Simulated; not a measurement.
A series of calculations on BH5SO

**1. Relaxation**

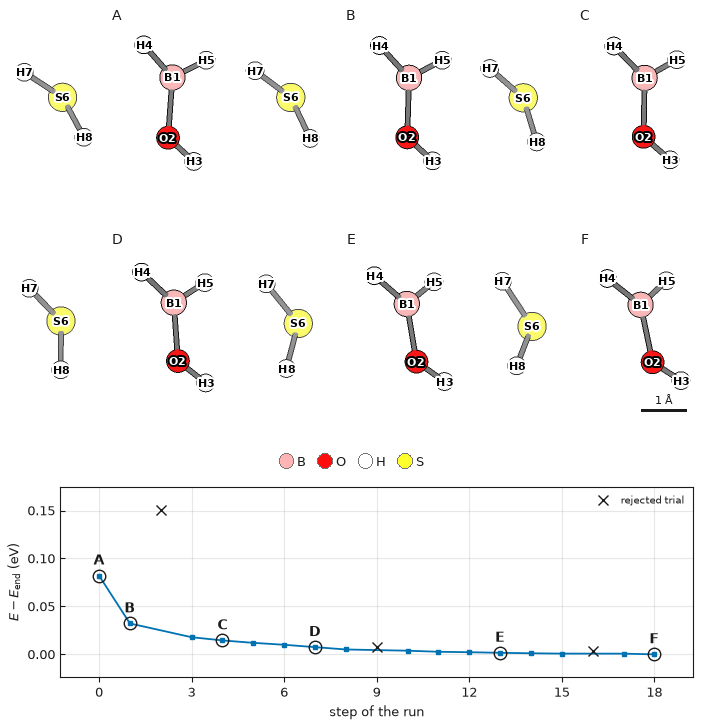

Frames of a relaxation of BH₅SO, marked on the history of the run. Style: ball-and-stick. Shown at a tilt.

The run was meant to prepare an end point of a later path (reaction) calculation, from a guessed geometry; whether the relaxed structure still is that end point isn't judged here.

Computed with RKS PBE0/def2-mTZVP. (no spin polarisation; force threshold 0.03 eV/Å; at most 50 steps)

Q: Describe the path.

A: Over 15 accepted moves (18 points after the start) the energy falls by 0.082 eV. The largest force component goes from 0.81 to 0.029 eV/Å. The line search rejected the trial steps at points 2, 9, 16 of the run, counted from 0. The atom that moves furthest after the best rigid fit is H8 (0.80 Å). Largest moves by element: H 0.80 Å, O 0.38 Å, S 0.13 Å, B 0.08 Å. Among the contacts that change: S6–H8 1.380 → 1.351 Å, B1–O2 1.384 → 1.356 Å. From step 0 to 1: H8 moves most (0.19 Å), energy −0.050 eV. From step 1 to 4: H8 moves most (0.19 Å), energy −0.018 eV. From step 4 to 7: H atoms move most (0.20 Å), energy −0.007 eV. From step 7 to 13: H8 moves most (0.20 Å), energy −0.006 eV. From step 13 to 18: H8 moves most (0.14 Å), energy −0.002 eV.

```tsv
step	E − E(0), eV	largest force component, eV/Å	note
0	0.0000	0.8128	
1	-0.0499	0.5487	
2	0.0685	1.8641	rejected
3	-0.0643	0.0901	
4	-0.0676	0.0720	
5	-0.0702	0.1206	
6	-0.0722	0.1383	
7	-0.0746	0.2524	
8	-0.0771	0.1466	
9	-0.0748	0.2577	rejected
10	-0.0784	0.0701	
11	-0.0795	0.0706	
12	-0.0799	0.0711	
13	-0.0806	0.0989	
14	-0.0811	0.0832	
15	-0.0814	0.1057	
16	-0.0789	0.2286	rejected
17	-0.0815	0.1052	
18	-0.0822	0.0287
```

Limits of the set-up: the start holds two separate molecules, 2.2 Å apart at their closest, whose relative position is a soft coordinate and is computed without a dispersion correction.

**2. Relaxation**

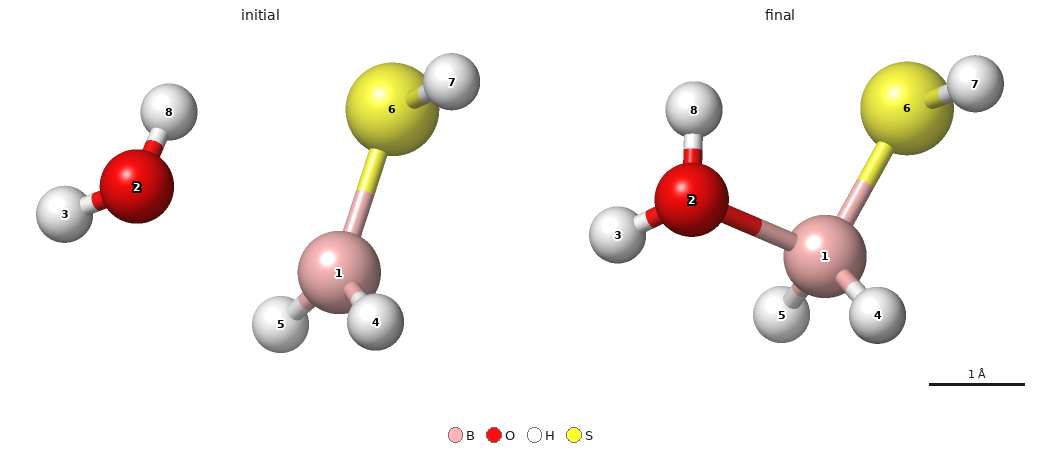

The structure of BH5SO before (left) and after (right) a relaxation, at one scale.

The picture is a ball-and-stick view, seen at a tilt.

The run was meant to prepare an end point of a later path (reaction) calculation, from a guessed geometry; whether the relaxed structure still is that end point isn't judged here.

The calculation used an electronic-structure code, RKS PBE0/def2-mTZVP.

Input file:
```yaml
crystal:
  periodic: [false, false, false]
  atoms:
    - { symbol: B, position_ang: [0.067319, 0.597885, -0.177686] }
    - { symbol: O, position_ang: [-0.162172, -0.367727, 2.228361] }
    - { symbol: H, position_ang: [-1.004712, -0.837674, 2.266927] }
    - { symbol: H, position_ang: [1.121918, 0.080586, -0.328265] }
    - { symbol: H, position_ang: [-0.963172, 0.137398, -0.539848] }
    - { symbol: S, position_ang: [-0.031153, 2.337924, 0.454393] }
    - { symbol: H, position_ang: [1.273769, 2.500579, 0.778712] }
    - { symbol: H, position_ang: [-0.409497, 0.579329, 2.338105] }
basis:
  gaussian: { orbitals: def2-mTZVP }
hamiltonian:
  xc: pbe0
relax:
  f_tol: 0.03
  max_steps: 50
output:
  orbitals: {}
```

Run as
```bash
dft run input.yaml --threads 2 --pin off --max-ram 3072MiB --backend cpu --events-out ev --progress --plain --runs-dir out
```

What changed between the two?

After 9 accepted moves (10 points after the start) the energy has fallen by 6.52 kcal/mol. The largest force component goes from 0.93 to 0.027 eV/Å. The line search rejected the trial step at point 1 of the run, counted from 0. O2 moves most after the best rigid fit: 0.45 Å. Largest moves by element: O 0.45 Å, B 0.44 Å, H 0.43 Å, S 0.06 Å. Near-neighbour distances that change, for instance: B1–O2 2.603 → 1.716 Å, B1–S6 1.854 → 1.874 Å, B1–H5 1.185 → 1.201 Å, O2–H8 0.985 → 0.974 Å. New bonds form, among them: B1–O2 (2.60 → 1.72 Å). Among the angles between lasting bonds that change: H4–B1–H5 124.4° → 117.8°, H5–B1–S6 115.0° → 111.0°, H4–B1–S6 120.0° → 116.2°. The run took 15 s on 2 threads of Arm Neoverse V2 (shared host), peak memory 0.14 GiB.

Limits of the set-up: the start holds two separate molecules, 2.6 Å apart at their closest, whose relative position is a soft coordinate and is computed without a dispersion correction.

**3. Path**

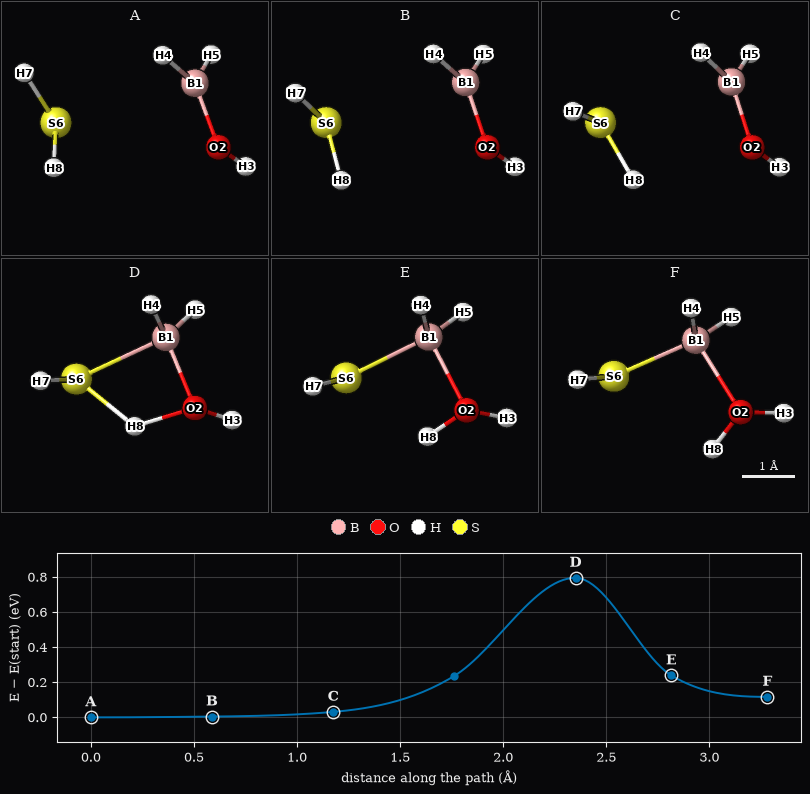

A search for the minimum-energy path of BH₅SO, made up at the start of BH3O and H2S by the nudged elastic band. Images are numbered from 0 (start) to 6 (end). Frames A to F are images 0, 1, 2, 4, 5, 6. A ball-and-stick model, seen face on.

Method: RKS PBE0/def2-mTZVP. Set-up: 5 movable images; climbing image; force threshold 0.05 eV/Å; iteration limit 60; starting path through a guess of the saddle point.

### Read off the barrier and say what moves.

The energy climbs by 0.79 eV to image 4 and then falls by 0.68 eV, so the end point sits at +0.12 eV. Breaking: S6–H8 (1.35 → 1.56 at the top → 2.51 Å). Forming: B1–S6 (3.06 → 2.07 at the top → 1.87 Å), O2–H8 (3.26 → 1.35 at the top → 0.97 Å). The band converged in 16 iterations. The largest component of the band force went from 31 to 0.026 eV/Å. The climbing image converged on the top of the path. Its vibrational analysis gives one imaginary mode (1209i cm⁻¹), as a transition state must have.

Limits of the set-up: the start holds two separate molecules, 3.0 Å apart at their closest, whose relative position is a soft coordinate and is computed without a dispersion correction.
